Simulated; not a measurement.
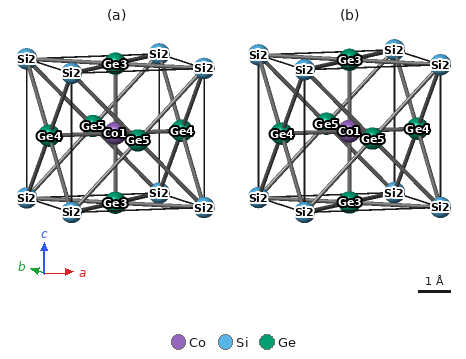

The structure of crystalline CoSiGe$_{3}$ (a generated structure, set up in Pm-3m) (coarse preliminary run) before (left) and after (right) a relaxation, at one scale.

A ball-and-stick model of the cell of the calculation, seen slightly off an axis.

Computed with DFT PBE, scalar-relativistic, plane waves, PAW.

Input file:
```yaml
crystal:
  lattice:
    - [4.41678026, 0.0, 0.0]
    - [0.0, 4.41678026, 0.0]
    - [0.0, 0.0, 4.41678026]
  atoms:
    - { symbol: Co, position: [0.5, 0.5, 0.5], spin: 3.0 }
    - { symbol: Si, position: [0.0, 0.0, 0.0] }
    - { symbol: Ge, position: [0.5, 0.5, 0.0] }
    - { symbol: Ge, position: [0.0, 0.5, 0.5] }
    - { symbol: Ge, position: [0.5, 0.0, 0.5] }
basis:
  ecutwfc: 420
kpoints:
  mp_grid: { grid: [4, 4, 4] }
hamiltonian:
  xc: pbe
scf:
  occupations: { method: gaussian, width: 0.1 }
  lower_state_search: "off"
output:
  forces: true
  stress: true
  eigenvalues: true
  populations: true
magnetization:
  spin_polarized: true
relax:
  adjacent_minimum: "off"
  f_tol: 0.04
  max_steps: 70
  cell: { stress_tol: 0.4 }
```

Launched with:
```bash
dft run input.yaml --threads 1 --pin off --max-ram 2560MiB --backend cpu --events-out ev --progress --plain --runs-dir out
```

Question: Summarise the run.

Answer: The energy falls by 32.6 meV per atom in 2 accepted moves (3 points after the start). All forces vanish by symmetry, so only the cell relaxes. The pressure goes from 7.94 to 0.28 GPa. The SCF was repeated once at an unchanged geometry on a basis and grid sized afresh for the cell, which shifted the energy by 0.6 meV per atom at most. No atom moves by more than 0.005 Å relative to the cell. The volume changes by +7.9 %, with a = b = c 4.417 → 4.530 Å (+2.6 %). Among the contacts that change: Si2–Ge3 3.123 → 3.203 Å, Co1–Ge3 2.208 → 2.265 Å. The space group stays Pm-3m (No. 221). The program noted that the starting moments weren't kept.

Cost: the PBE cell relaxation behind this (5 atoms in its input) took 57 s of wall time on one thread of Intel Xeon at 2.5 GHz (Skylake/Cascade Lake), with a peak memory of 0.44 GiB. The host was shared, and the program was a development build.
